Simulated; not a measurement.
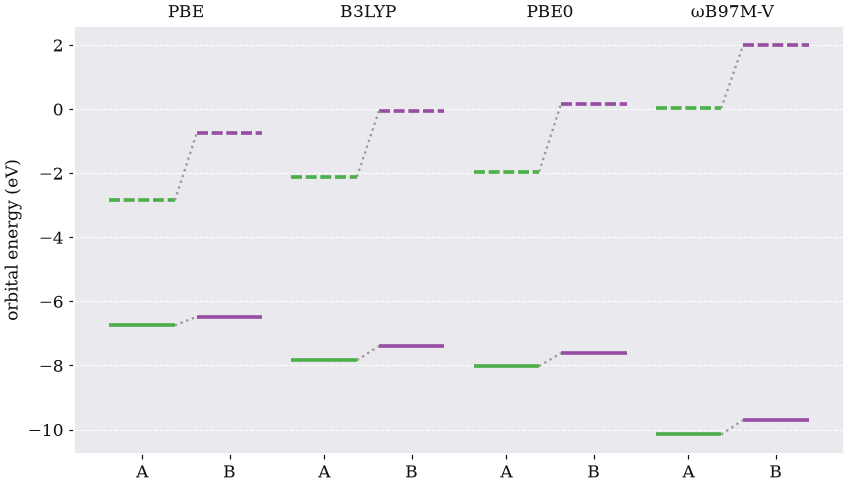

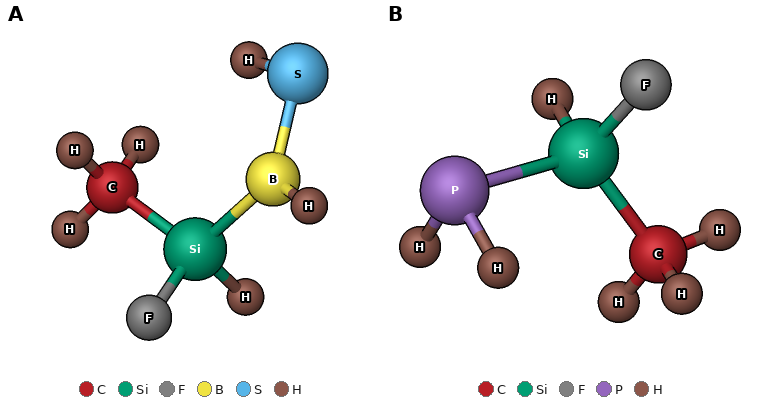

One change: A, CH₆BFSSi (SMILES C[Si@H](F)BS), becomes B, CH₆FPSi (SMILES C[Si@H](F)P). BH₂S (bound through B) on Si is replaced by PH₂. HOMO (solid) and LUMO (dashed) computed in def2-TZVPP at PBE0-D4/def2-TZVP geometries, both minima by their frequencies, gas phase. Empty levels above zero depend strongly on the basis.

What does the change do to HOMO and LUMO?

PBE: the HOMO rises by 0.27 eV, the LUMO rises by 2.10 eV, and the separation goes from 3.91 to 5.74 eV. B3LYP: the HOMO rises by 0.44 eV, the LUMO rises by 2.04 eV, and the separation goes from 5.73 to 7.33 eV. PBE0: the HOMO rises by 0.41 eV, the LUMO rises by 2.11 eV, and the separation goes from 6.07 to 7.77 eV. ωB97M-V: the HOMO rises by 0.45 eV, the LUMO rises by 1.97 eV, and the separation goes from 10.18 to 11.70 eV.

Do the functionals agree on the effect?

They agree on the direction for both levels; the HOMO shift lies between 0.27 and 0.45 eV and the LUMO shift between 1.97 and 2.11 eV, while the separations themselves differ by up to 6.3 eV between functionals.

Known limits of this run: one conformer of each flexible molecule.
